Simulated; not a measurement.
## C4H12HfO4: geometry relaxation (part 2 of 2)

The same run, continued: C4H12HfO4 (Hf(OMe)4); RKS PBE-D4/def2-SVP. The geometry: GFN2-xTB start.

Geometry of the input (Å):
```
Hf 0.0034  -0.0056  -0.0011
O  -0.0997  -0.0351  1.8594
C  0.8080  -1.0036  2.3102
H  0.5614  -1.9959  1.8899
H  0.7528  -1.0679  3.4053
H  1.8403  -0.7318  2.0285
O  1.7760  0.1730  -0.5464
C  1.7991  -0.0108  -1.9360
H  1.4699  -1.0310  -2.1998
H  2.8253  0.1282  -2.3016
H  1.1468  0.7272  -2.4387
O  -0.9542  1.4449  -0.6733
C  -0.5177  2.5837  0.0180
H  -0.7331  2.4914  1.0969
H  -1.0475  3.4649  -0.3675
H  0.5675  2.7377  -0.1283
O  -0.7125  -1.5999  -0.6480
C  -2.0902  -1.5676  -0.3917
H  -2.2841  -1.4672  0.6922
H  -2.5440  -2.5054  -0.7392
H  -2.5674  -0.7294  -0.9289
```

Trajectory as extended XYZ, continued:
```
21
Properties=species:S:1:pos:R:3:forces:R:3 step=6 energy=-13821.26469
Hf    0.0023   -0.0044   -0.0009    0.0052  -0.0089   0.0006
O     0.4695   -0.3881    1.8636    0.1619  -0.1757   0.0383
C     1.1082   -1.2140    2.8027   -0.1054   0.1228  -0.0174
H     0.9065   -2.2934    2.6046    0.0049   0.0276   0.0173
H     0.7522   -0.9929    3.8381    0.0238   0.0125  -0.1061
H     2.2138   -1.0700    2.7877   -0.0202   0.0091   0.0114
O     1.6022   -0.1008   -1.1296   -0.0354  -0.0322  -0.2358
C     2.1700   -0.1231   -2.4138    0.0312   0.0193   0.1576
H     2.0509   -1.1217   -2.8953    0.0163   0.0120   0.0148
H     3.2627    0.1046   -2.3727   -0.1004  -0.0328   0.0303
H     1.6974    0.6329   -3.0849    0.0250  -0.0195   0.0130
O    -0.7468    1.8004   -0.1479    0.1002   0.1764   0.1348
C    -0.6524    3.1709    0.1430   -0.0770  -0.1074  -0.0896
H    -0.9107    3.3810    1.2071   -0.0116  -0.0002  -0.0219
H    -1.3480    3.7650   -0.4978    0.0429  -0.0826   0.0549
H     0.3785    3.5584   -0.0362   -0.0334   0.0004   0.0007
O    -1.3175   -1.3276   -0.5919   -0.2292   0.0393   0.0632
C    -2.6264   -1.8325   -0.5315    0.1489  -0.0321  -0.0513
H    -2.9924   -1.8998    0.5204    0.0041  -0.0090  -0.0314
H    -2.6805   -2.8585   -0.9696    0.0336   0.1013   0.0207
H    -3.3395   -1.1866   -1.0951    0.0145  -0.0203  -0.0040
21
Properties=species:S:1:pos:R:3:forces:R:3 step=8 energy=-13821.39132
Hf    0.0013   -0.0023   -0.0001    0.0076  -0.0241  -0.0057
O     0.7000   -0.5938    1.7170    0.0512  -0.0544   0.1194
C     1.2352   -1.2038    2.8490    0.0180   0.0240  -0.0651
H     1.0536   -2.3039    2.8442    0.0035   0.0024   0.0035
H     0.7861   -0.7959    3.7834   -0.0182   0.0233  -0.0012
H     2.3373   -1.0459    2.9123   -0.0102  -0.0076   0.0011
O     1.3738   -0.1833   -1.3680    0.0869  -0.0021  -0.1086
C     2.2014   -0.2337   -2.4871   -0.0570  -0.0330   0.0290
H     2.1607   -1.2346   -2.9771    0.0005   0.0132  -0.0002
H     3.2646   -0.0378   -2.2177    0.0076   0.0018   0.0291
H     1.9052    0.5250   -3.2487    0.0034  -0.0040  -0.0008
O    -0.5299    1.8657    0.1101   -0.0275   0.1548   0.0130
C    -0.7056    3.2404    0.2498    0.0128  -0.0575   0.0380
H    -1.0170    3.5063    1.2871    0.0073   0.0023  -0.0110
H    -1.4901    3.6240   -0.4420   -0.0164  -0.0200  -0.0161
H     0.2350    3.7967    0.0287   -0.0052   0.0011   0.0027
O    -1.5375   -1.1007   -0.4614   -0.1182  -0.0713  -0.0183
C    -2.7315   -1.8020   -0.6115    0.0271   0.0659  -0.0024
H    -3.2034   -2.0205    0.3748   -0.0026  -0.0004  -0.0055
H    -2.5704   -2.7764   -1.1271    0.0273  -0.0065  -0.0115
H    -3.4688   -1.2232   -1.2157    0.0023  -0.0080   0.0104
21
Properties=species:S:1:pos:R:3:forces:R:3 step=11 energy=-13821.40206
Hf    0.0004   -0.0006    0.0001    0.0042  -0.0070   0.0018
O     0.7690   -0.6516    1.6672   -0.0158  -0.0078   0.0031
C     1.2956   -1.1647    2.8478   -0.0165   0.0105  -0.0172
H     1.0879   -2.2568    2.9457    0.0124   0.0328   0.0073
H     0.8591   -0.6581    3.7410    0.0184  -0.0175  -0.0168
H     2.4011   -1.0266    2.8901   -0.0051  -0.0142   0.0162
O     1.2992   -0.2069   -1.4365   -0.0005   0.0221  -0.0001
C     2.2046   -0.3068   -2.4876   -0.0075   0.0046   0.0260
H     2.1371   -1.3027   -2.9844    0.0131   0.0140  -0.0161
H     3.2545   -0.1791   -2.1319   -0.0234  -0.0064  -0.0211
H     2.0155    0.4719   -3.2643    0.0137  -0.0299   0.0186
O    -0.4658    1.8805    0.1919    0.0081   0.0069  -0.0149
C    -0.7481    3.2373    0.3092    0.0012  -0.0230  -0.0145
H    -1.0323    3.5015    1.3545    0.0046   0.0198  -0.0114
H    -1.5941    3.5344   -0.3548    0.0218   0.0030   0.0237
H     0.1335    3.8622    0.0305   -0.0347  -0.0094   0.0133
O    -1.6009   -1.0255   -0.4220   -0.0001  -0.0099   0.0138
C    -2.7526   -1.7651   -0.6695    0.0326  -0.0024   0.0014
H    -3.2437   -2.0845    0.2804    0.0052   0.0081  -0.0366
H    -2.5240   -2.6866   -1.2558   -0.0198   0.0225   0.0135
H    -3.4959   -1.1722   -1.2517   -0.0120  -0.0170   0.0100
21
Properties=species:S:1:pos:R:3:forces:R:3 step=13 energy=-13821.40489
Hf    0.0000    0.0005    0.0002   -0.0036   0.0009  -0.0012
O     0.7613   -0.6480    1.6706    0.0064   0.0063   0.0158
C     1.3194   -1.1307    2.8485    0.0269  -0.0118   0.0425
H     1.0642   -2.2053    3.0097    0.0111   0.0360  -0.0008
H     0.9527   -0.5634    3.7378    0.0153  -0.0216  -0.0478
H     2.4330   -1.0490    2.8364   -0.0523  -0.0078   0.0004
O     1.3036   -0.2002   -1.4319    0.0195  -0.0094  -0.0051
C     2.2133   -0.3466   -2.4728    0.0305  -0.0115  -0.0359
H     2.0771   -1.3213   -3.0003    0.0045   0.0475   0.0219
H     3.2668   -0.3109   -2.1041   -0.0545  -0.0030  -0.0088
H     2.0976    0.4638   -3.2315    0.0082  -0.0298   0.0227
O    -0.4688    1.8813    0.1839   -0.0150   0.0112   0.0009
C    -0.7818    3.2275    0.3325   -0.0150   0.0455   0.0117
H    -0.9915    3.4827    1.3992    0.0129  -0.0099  -0.0493
H    -1.6857    3.5057   -0.2612    0.0414  -0.0221   0.0278
H     0.0562    3.8807   -0.0096   -0.0308  -0.0182   0.0124
O    -1.5964   -1.0311   -0.4218   -0.0041  -0.0086  -0.0134
C    -2.7507   -1.7505   -0.7083   -0.0456  -0.0196  -0.0162
H    -3.2247   -2.1471    0.2211    0.0130   0.0111  -0.0343
H    -2.5359   -2.6224   -1.3720   -0.0019   0.0448   0.0297
H    -3.5094   -1.1157   -1.2265    0.0330  -0.0302   0.0273
21
Properties=species:S:1:pos:R:3:forces:R:3 step=16 energy=-13821.40775
Hf   -0.0005    0.0008    0.0001    0.0039  -0.0018  -0.0011
O     0.7494   -0.6283    1.6836    0.0017  -0.0026  -0.0024
C     1.3233   -1.1083    2.8552    0.0099  -0.0052   0.0304
H     0.9822   -2.1471    3.0805    0.0149   0.0402  -0.0043
H     1.0540   -0.4700    3.7305    0.0149  -0.0283  -0.0314
H     2.4373   -1.1286    2.7856   -0.0436  -0.0039   0.0063
O     1.3228   -0.2007   -1.4144   -0.0053   0.0005  -0.0004
C     2.2258   -0.3618   -2.4589    0.0264  -0.0052  -0.0206
H     2.0066   -1.2836   -3.0494    0.0113   0.0389   0.0182
H     3.2728   -0.4471   -2.0812   -0.0401   0.0019  -0.0210
H     2.1932    0.5035   -3.1634    0.0055  -0.0346   0.0255
O    -0.4904    1.8779    0.1690    0.0036  -0.0014   0.0022
C    -0.8047    3.2218    0.3347   -0.0149   0.0304   0.0014
H    -0.8994    3.4886    1.4146    0.0059  -0.0039  -0.0434
H    -1.7730    3.4763   -0.1591    0.0391  -0.0038   0.0220
H    -0.0198    3.8816   -0.1065   -0.0334  -0.0213   0.0172
O    -1.5827   -1.0463   -0.4383   -0.0017   0.0029   0.0024
C    -2.7441   -1.7519   -0.7311   -0.0237  -0.0190  -0.0107
H    -3.1622   -2.2447    0.1791    0.0129   0.0153  -0.0377
H    -2.5543   -2.5507   -1.4875   -0.0139   0.0312   0.0297
H    -3.5360   -1.0814   -1.1432    0.0265  -0.0303   0.0177
21
Properties=species:S:1:pos:R:3:forces:R:3 step=18 energy=-13821.40914
Hf   -0.0007    0.0006    0.0003    0.0067  -0.0024  -0.0031
O     0.7475   -0.6276    1.6848    0.0028  -0.0021  -0.0001
C     1.3150   -1.1063    2.8599    0.0123  -0.0127   0.0389
H     0.9192   -2.1169    3.1222    0.0180   0.0445  -0.0101
H     1.0996   -0.4291    3.7210    0.0119  -0.0290  -0.0342
H     2.4246   -1.1934    2.7721   -0.0461   0.0007   0.0048
O     1.3243   -0.1999   -1.4127   -0.0018  -0.0012  -0.0033
C     2.2317   -0.3555   -2.4541    0.0291  -0.0020  -0.0299
H     1.9767   -1.2370   -3.0900    0.0116   0.0386   0.0243
H     3.2690   -0.5084   -2.0706   -0.0433   0.0049  -0.0183
H     2.2494    0.5423   -3.1178    0.0013  -0.0402   0.0294
O    -0.4915    1.8777    0.1666    0.0009   0.0038   0.0034
C    -0.8075    3.2221    0.3251   -0.0126   0.0387   0.0019
H    -0.8366    3.5105    1.4033    0.0032  -0.0083  -0.0448
H    -1.8072    3.4591   -0.1117    0.0410  -0.0068   0.0193
H    -0.0582    3.8797   -0.1776   -0.0338  -0.0278   0.0214
O    -1.5813   -1.0488   -0.4386   -0.0050   0.0010   0.0005
C    -2.7389   -1.7605   -0.7311   -0.0336  -0.0230  -0.0078
H    -3.1172   -2.3103    0.1640    0.0160   0.0216  -0.0402
H    -2.5613   -2.5135   -1.5360   -0.0097   0.0318   0.0328
H    -3.5567   -1.0848   -1.0793    0.0311  -0.0301   0.0150
21
Properties=species:S:1:pos:R:3:forces:R:3 step=21 energy=-13821.41054
Hf   -0.0002    0.0002    0.0001    0.0011  -0.0004  -0.0005
O     0.7485   -0.6284    1.6842    0.0004  -0.0016  -0.0035
C     1.3091   -1.1044    2.8638   -0.0040   0.0023  -0.0012
H     0.8726   -2.0886    3.1542    0.0023   0.0055   0.0011
H     1.1355   -0.3988    3.7095    0.0038  -0.0043  -0.0002
H     2.4110   -1.2433    2.7645   -0.0027  -0.0016   0.0031
O     1.3235   -0.2005   -1.4139   -0.0039   0.0005  -0.0007
C     2.2365   -0.3514   -2.4513   -0.0011   0.0012   0.0043
H     1.9566   -1.1980   -3.1207    0.0033   0.0038  -0.0004
H     3.2616   -0.5561   -2.0634   -0.0017  -0.0008  -0.0055
H     2.2941    0.5677   -3.0802    0.0025  -0.0048   0.0029
O    -0.4906    1.8772    0.1678    0.0031  -0.0013   0.0015
C    -0.8102    3.2217    0.3187   -0.0014  -0.0048  -0.0021
H    -0.7893    3.5278    1.3907    0.0000   0.0028  -0.0037
H    -1.8305    3.4429   -0.0727    0.0031   0.0037   0.0032
H    -0.0923    3.8752   -0.2300   -0.0049  -0.0009   0.0014
O    -1.5819   -1.0477   -0.4379    0.0000   0.0029   0.0024
C    -2.7354   -1.7660   -0.7313    0.0039   0.0007   0.0009
H    -3.0810   -2.3585    0.1478    0.0009   0.0005  -0.0058
H    -2.5665   -2.4803   -1.5707   -0.0049   0.0014   0.0016
H    -3.5712   -1.0908   -1.0294    0.0001  -0.0048   0.0010
21
Properties=species:S:1:pos:R:3:forces:R:3 step=23 energy=-13821.41085
Hf   -0.0001    0.0001    0.0001    0.0014  -0.0006  -0.0006
O     0.7492   -0.6289    1.6837    0.0020  -0.0028   0.0013
C     1.3072   -1.1038    2.8652   -0.0020   0.0015  -0.0017
H     0.8568   -2.0786    3.1656    0.0013   0.0047   0.0000
H     1.1483   -0.3888    3.7059    0.0025  -0.0026  -0.0015
H     2.4064   -1.2607    2.7627   -0.0039  -0.0007   0.0016
O     1.3229   -0.2008   -1.4145    0.0001   0.0000  -0.0034
C     2.2382   -0.3500   -2.4502   -0.0017   0.0006   0.0030
H     1.9504   -1.1845   -3.1316    0.0020   0.0035   0.0010
H     3.2592   -0.5725   -2.0615   -0.0026  -0.0007  -0.0028
H     2.3097    0.5760   -3.0673    0.0013  -0.0034   0.0030
O    -0.4900    1.8772    0.1685    0.0013   0.0037   0.0013
C    -0.8111    3.2217    0.3165   -0.0003  -0.0029  -0.0009
H    -0.7732    3.5345    1.3861    0.0002   0.0008  -0.0041
H    -1.8384    3.4380   -0.0591    0.0028   0.0010   0.0025
H    -0.1044    3.8739   -0.2480   -0.0042  -0.0024   0.0013
O    -1.5824   -1.0471   -0.4375   -0.0036  -0.0006   0.0008
C    -2.7342   -1.7680   -0.7315    0.0025   0.0010   0.0003
H    -3.0688   -2.3753    0.1418    0.0017   0.0008  -0.0043
H    -2.5689   -2.4690   -1.5826   -0.0025   0.0026   0.0021
H    -3.5766   -1.0936   -1.0123    0.0017  -0.0038   0.0012
```

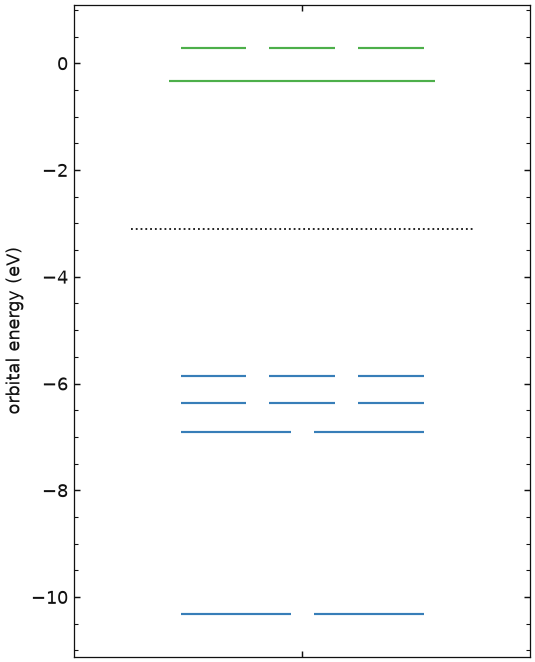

Fig. 1: Orbital energies near the frontier; the dotted line parts filled from empty levels, and levels within 0.02 eV of each other stand side by side. Highest filled −5.87 eV, lowest empty −0.32 eV, 5.55 eV apart.

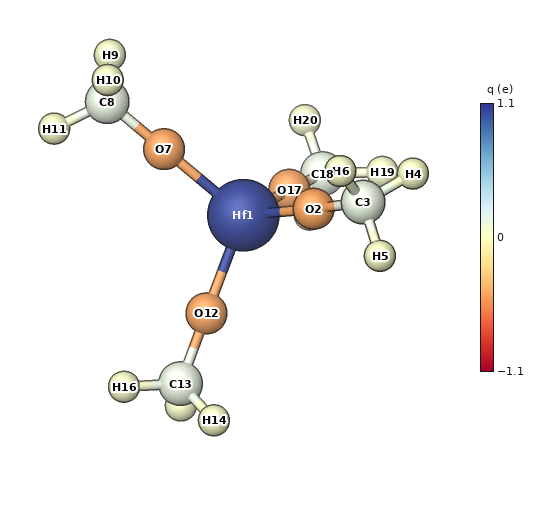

Fig. 2: Mulliken charges, as the colour of each atom (ball-and-stick view, seen at an oblique angle; atoms are numbered from 1 in the order of the input; Mulliken charges depend strongly on the basis). By element: Hf +1.05, O −0.48, C +0.14 and H +0.03 e.

Summary:

- outcome: converged
- total energy: −13821.4109 eV
- mean-field energy: −13821.0346 eV
- dispersion energy: −0.3764 eV
- HOMO: −5.87 eV
- LUMO: −0.32 eV
- largest force (length of the vector) at the end: 0.005 eV/Å
- dipole moment: 0.00 D
- wall time: 98 s (CPU time 6.1 min)
- peak memory: 0.32 GiB

Hardware used: 4 threads of Arm Neoverse N1. The host was shared, and the program was a development build.
